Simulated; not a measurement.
# Ge (diamond type): the cost of one run

Computed with an electronic-structure code (DFT, PBE, PAW with the program's default frozen-core files, scalar-relativistic, unless a step's input says otherwise).

1 further run of the same task is left out (set aside as unsound or not needed).

## (1) Starting point

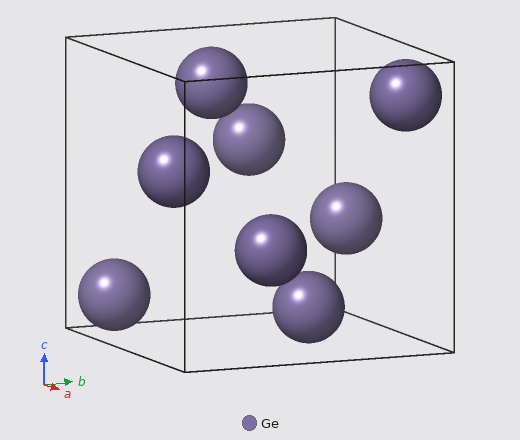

Start, viewed slightly off an axis; germanium purple. The cell drawn here is the conventional one.

Coordinates:

```cif
data_structure
_symmetry_space_group_name_H-M 'P 1'
_symmetry_Int_Tables_number 1
_cell_length_a 4.0814
_cell_length_b 4.0814
_cell_length_c 4.0814
_cell_angle_alpha 60.000
_cell_angle_beta 60.000
_cell_angle_gamma 60.000
_cell_volume 48.07
loop_
_atom_site_label
_atom_site_type_symbol
_atom_site_fract_x
_atom_site_fract_y
_atom_site_fract_z
_atom_site_occupancy
Ge1 Ge 0.87500 0.87500 0.87500 1
Ge2 Ge 0.12500 0.12500 0.12500 1
```

Atoms are numbered in the order of the input: Ge1, Ge2.

## (2) Bulk cell relaxed, PAW

input.yaml reads:

```yaml
crystal:
  lattice:
    - [0.0, 2.8859806916, 2.8859806916]
    - [2.8859806916, 0.0, 2.8859806916]
    - [2.8859806916, 2.8859806916, 0.0]
  atoms:
    - { symbol: Ge, position: [-0.125, -0.125, -0.125] }
    - { symbol: Ge, position: [0.125, 0.125, 0.125] }
kpoints:
  mp_grid: { grid: [10, 10, 10] }
scf:
  occupations: { method: fermi_dirac, width: 0.02 }
hamiltonian:
  xc: pbe
  pseudopotentials: { kind: paw }
output:
  forces: true
  stress: true
  write_density: true
  write_potential: true
  elf: true
  volumetric_format: npy
relax:
  f_tol: 0.005
  max_steps: 40
  cell: {}
```

Run with:

```
> dft run input.yaml --threads 2 --pin off --max-ram 4096MiB --backend cpu --events-out ev --progress --plain --runs-dir out
```

**Question.** How long does this run take on 2 threads of Arm Neoverse V1, shared host, and how much memory does it need?

About 4.1 s, with a peak of 0.34 GiB.
